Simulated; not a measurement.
SiNH$_{5}$O and related structures: several calculations on one system

Part 1: Relaxation

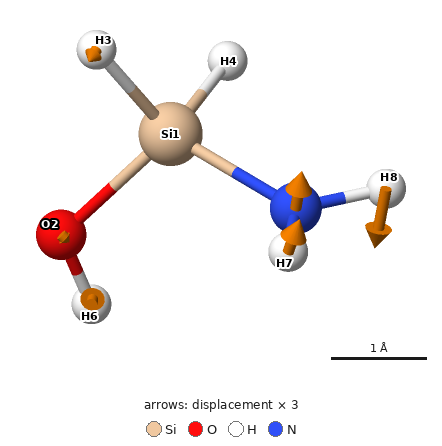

This is a relaxation of SiNH₅O. The starting structure is drawn; orange arrows show the displacements, 3 times their true length. The two geometries are superimposed by the best rigid fit.

The picture is a ball-and-stick view, seen at a tilt.

The calculation used RKS PBE0-D4/def2-TZVP.

The input:
```yaml
crystal:
  periodic: [false, false, false]
  atoms:
    - {symbol: Si, position_ang: [-0.958701, 1.176575, 0.367611]}
    - {symbol: O, position_ang: [-1.151759, -0.307830, 1.064797]}
    - {symbol: H, position_ang: [0.241292, 1.694394, 1.067226]}
    - {symbol: H, position_ang: [-2.134754, 2.058011, 0.600968]}
    - {symbol: N, position_ang: [-0.808839, 1.088973, -1.328227]}
    - {symbol: H, position_ang: [-1.836045, -0.861221, 0.683361]}
    - {symbol: H, position_ang: [0.000982, 0.695867, -1.778583]}
    - {symbol: H, position_ang: [-1.357676, 1.668157, -1.938854]}
basis:
  gaussian: {orbitals: def2-TZVP}
hamiltonian: {xc: pbe0, dispersion: d4}
relax: {f_tol: 0.005, max_steps: 200}
```

Launched with:
```bash
dft run in.yaml --threads 8 --pin off --events-out ev --progress --plain --max-ram 19148MiB
```

> Which element moves most?

Hydrogen: up to 0.24 Å, against 0.16 Å for nitrogen.

> What happened in the run?

The largest move after the best rigid fit is that of H8, 0.24 Å. Largest moves by element: H 0.24 Å, N 0.16 Å, O 0.04 Å, Si 0.02 Å. Among the angles between lasting bonds that change: H3–Si1–N5 114.6° → 110.3°, O2–Si1–N5 112.6° → 116.4°. The energy falls by 0.32 kJ/mol in 18 accepted moves (21 points after the start). Largest force component: 0.19 eV/Å at the start, 0.0018 eV/Å at the end. The line search rejected the trial steps at points 10, 13, 16 of the run, counted from 0. The forces were under the threshold at step 11 (counted from 0), but the run went on from there.

Part 2: Relaxation

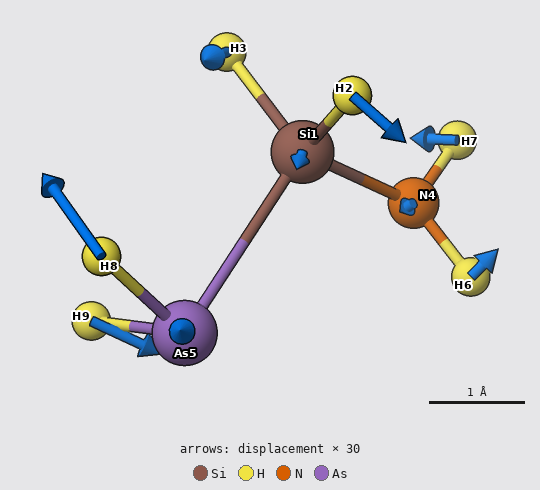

This is a relaxation of SiAsNH6. The starting structure is drawn; blue arrows show the displacements, magnified 30 times. The two geometries are superimposed by the best rigid fit.

A ball-and-stick model, seen at a tilt.

It is one of the separated products of a reaction.

Method: RKS PBE0-D4/def2-TZVP. (force threshold 0.005 eV/Å; at most 200 steps)

### Which element moves most?

Hydrogen: up to 0.045 Å, against 0.017 Å for arsenic.

### What happened in the run?

The atom that moves furthest after the best rigid fit is H8 (0.045 Å). By element the largest moves are H 0.045 Å, As 0.017 Å, Si 0.008 Å, N 0.008 Å. After 6 geometry steps the energy has fallen by 0.001 eV. Largest force component: 0.12 eV/Å at the start, 0.0019 eV/Å at the end.

Part 3: Reaction

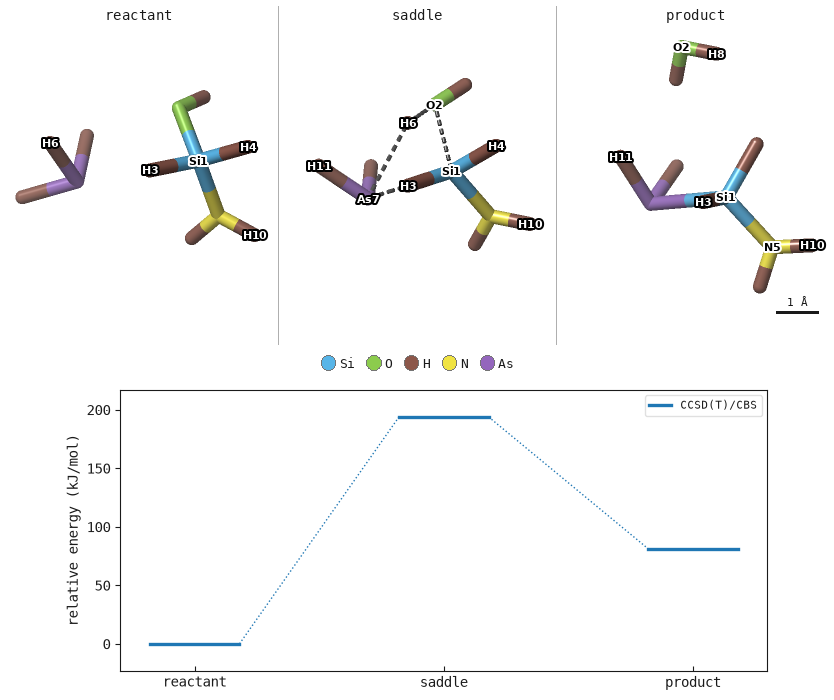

A reaction step of SiAsNH₈O, with its energy diagram. A stick model, seen at a tilt. Dashed sticks mark bonds that form or break.

Stationary points at PBE0-D4/def2-TZVP, single-point energies with CCSD(T)/CBS (def2-TZVPP where no basis is named). The energies are electronic, without zero-point or thermal terms, and both ends are the minima reached downhill from the saddle, with any fragments still in contact. CCSD(T)/CBS stands for a frozen-core estimate: MP2 correlation extrapolated from def2-TZVPP and def2-QZVPP, CCSD(T) minus MP2 from the smaller set.

### What happens, and what does it cost?

Counted by bonded pieces, the reactant holds AsH₃ + SiH₅NO and the product holds H₂O + SiAsH₆N. From the reactant over the saddle to the product, bonds form: As–Si (3.79 → 2.84 → 2.36 Å), H–O (3.26 → 1.06 → 0.96 Å). Bonds break: O–Si (1.65 → 1.84 → 3.87 Å), As–H (1.52 → 2.12 → 3.11 Å). The saddle has one imaginary mode, 392i cm⁻¹. With CCSD(T)/CBS the barrier is 193.9 kJ/mol from the reactant and 112.6 kJ/mol from the product, and the product lies 81.2 kJ/mol above the reactant.

Wall times, where recorded: PBE0-D4/def2-TZVP relaxation (2 runs, 8 to 9 atoms), 8.5 to 14 s each; PBE0-D4/def2-TZVP vibrational analysis (3 runs, 12 atoms), 97 s to 1.7 min each. They ran on 8 threads of Arm Neoverse V1. The times give a sense of scale, and aren't a controlled comparison. The hosts were shared with other jobs. The program was a development build.
